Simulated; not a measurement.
# Band structures of PdTe₂ and PtTe₂

PdTe₂ and PtTe₂ in single layers of one structure, both calculated with the PBE functional and spin–orbit coupling. They differ in one element alone, Pd and Pt, which stand in one column of the periodic table. Each panel has its zero at its own valence-band top.

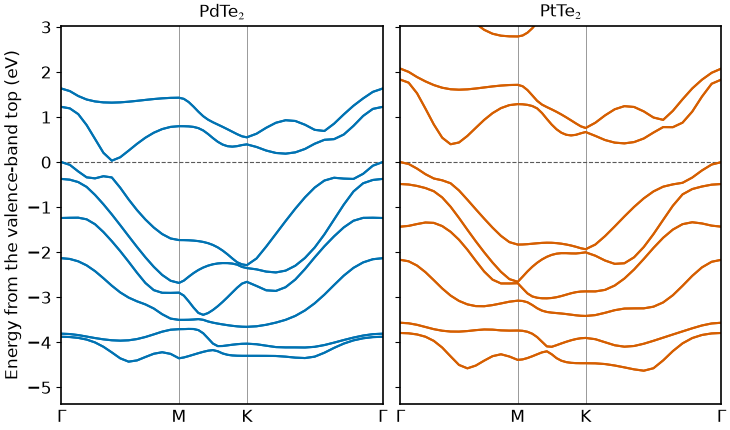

| compound | a (Å) | gap on the path (eV) | kind | valence top | conduction bottom |
| --- | --- | --- | --- | --- | --- |
| PdTe₂ | 4.03 | 0.03 | indirect | Γ | between Γ and M (about 43 % of the way from Γ) |
| PtTe₂ | 4.02 | 0.40 | indirect | Γ | between Γ and M (about 43 % of the way from Γ) |

From PdTe₂ to PtTe₂ the gap rises, from 0.03 to 0.40 eV. Both gaps are indirect on this path. Spin–orbit coupling is included.

Measured cost of the runs behind these results (SCF and bands, PBE, spin-orbit, 3 atoms, k-mesh 12×12×1, cutoff 420 eV), all on 2 threads of Arm Neoverse N1, shared host:

| formula | wall time |
| --- | --- |
| Te2Pd | 5.3 min |
| Te2Pt | 5.4 min |
